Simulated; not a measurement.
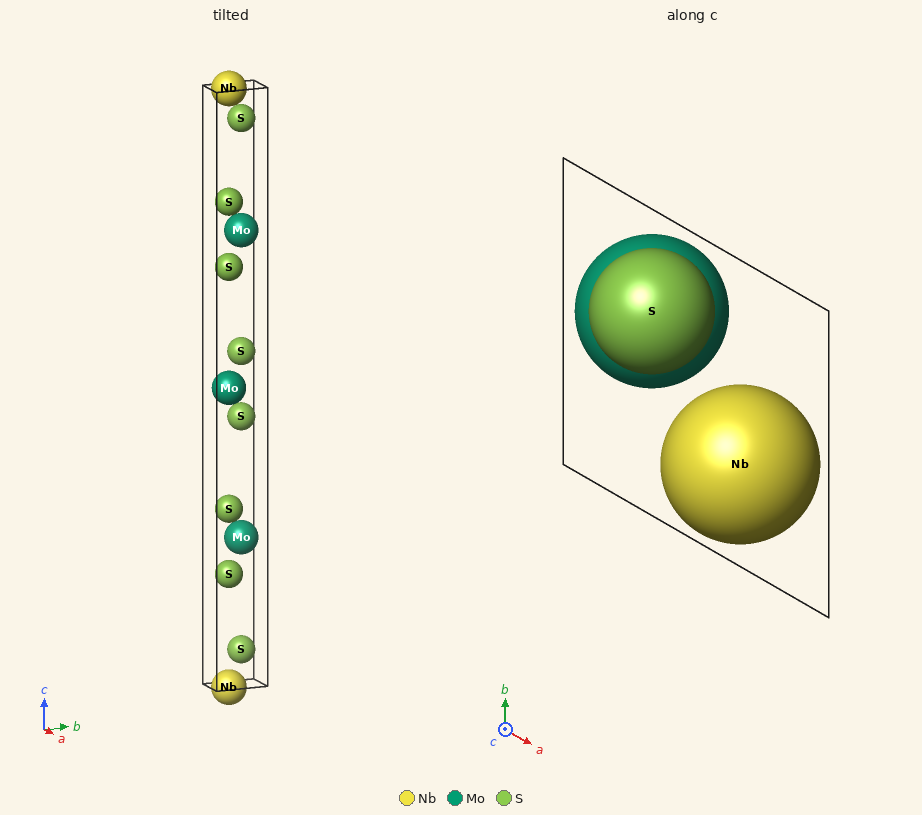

The crystal in a spheres-only representation, seen slightly off an axis and along the c axis. The conventional unit cell is drawn as a box.

NbMo₃S₈, space group P-6m2 (No. 187), a = 3.226 Å, b = 3.226 Å, c = 28.435 Å, α = 90.00°, β = 90.00°, γ = 120.00°. Origin of the cell: a structure type filled with these elements by a generator (whether the compound takes this form wasn't checked). Earlier steps of the study may have refined or changed the cell and positions. It was run through an electronic-structure code as a DFT input.

This one geometry was computed with an electronic-structure code (DFT, plane waves, PAW) at three levels of theory: r2SCAN, PBE and LDA.

Which level gives the highest pressure at this volume, and what does that say about its equilibrium volume?

Answer. Highest: PBE (0.0 GPa), which points to the largest equilibrium volume. Lowest, with the smallest volume: LDA (-6.0 GPa). Levels within 0.5 GPa of each other can't be told apart.

How does the band gap change with the level of theory?

Answer. All levels give a metal.

Collect the results in a table.

Answer.
| level | cutoff (eV) | k-mesh of the run's cell | gap (eV) | pressure (GPa) |
| --- | --- | --- | --- | --- |
| r2SCAN | 500 | 12×12×2 | metal | -1.0 |
| PBE | 420 | 12×12×2 | metal | 0.0 |
| LDA | 420 | 12×12×2 | metal | -6.0 |

Gaps are taken on the k-mesh, the band path or extra points of each run.

Wall-clock times with 12 atoms in the input: PBE single point, 1.7 min; LDA single point, 1.8 min; r2SCAN single point, 3 min. They ran on 4 threads of Arm Neoverse V2. Launch command: `dft run input.yaml --threads 4 --pin off --max-ram 8192MiB --backend cpu --events-out ev --progress --plain --runs-dir out`. This isn't a like-for-like benchmark. The hosts were shared, so the times are rough. The program was a development build.
